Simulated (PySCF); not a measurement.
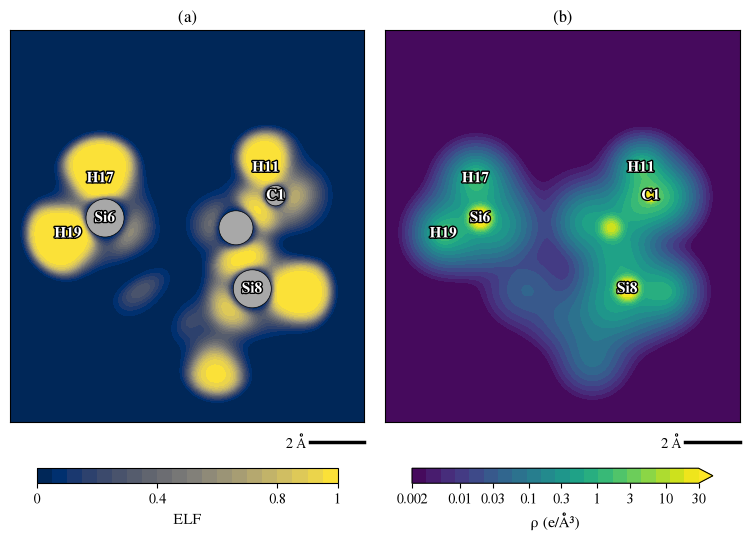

*CH₁₃Cl₂FSi₆. (a) ELF; (b) total electron density on the plane of atoms H17, Si6 and H19. Grey discs cover the atomic cores in the ELF map.*

Geometry: GFN2-xTB.

Level of theory: PBE0/6-31G*, SCF density, gas phase, non-relativistic in PySCF.

```tsv
atom	x (Å)	y (Å)	z (Å)
C	-0.7090	2.0908	-2.4561
Si	-0.4374	0.7259	-1.1491
F	0.0153	1.5964	0.1751
Si	1.4554	-0.5900	-1.5404
Si	2.1849	-1.5697	0.4512
Si	2.9946	-0.1880	2.1380
Cl	0.5071	-2.5340	1.1886
Si	-2.4483	-0.2102	-0.4130
Si	-2.8249	-0.2964	1.8835
Cl	-2.4943	-2.1161	-1.1940
H	0.2064	2.6493	-2.6301
H	-1.0300	1.6783	-3.4073
H	-1.4658	2.7997	-2.1302
H	2.5750	0.1811	-2.1141
H	1.1377	-1.5648	-2.5970
H	3.1069	-2.6924	0.1995
H	4.1028	0.6093	1.6034
H	1.9713	0.7361	2.6263
H	3.5187	-0.8977	3.3107
H	-3.5899	0.4320	-1.0981
H	-3.4068	0.9690	2.3410
H	-1.5730	-0.4858	2.6178
H	-3.7422	-1.3630	2.2969
```

Question: What does the map show?

Answer: The plane passes through C, Si and H nuclei. C–H (1.09 Å): the density is about 1.9 e/Å³ at the midpoint; the ELF climbs to about 1 towards the hydrogen, as it does in any bond to H (an ordinary covalent bond to hydrogen). Si–H (1.47 Å): the density is about 0.79 e/Å³ at the midpoint; the ELF climbs to about 1 towards the hydrogen.

Run time: the PBE0/6-31G* NMR shielding run behind this (23 atoms in its input) took 2.6 min (wall time) on one thread of Intel Xeon Platinum 8259CL, with a peak memory of 1 GiB. The host was shared with other jobs, which can slow a run.
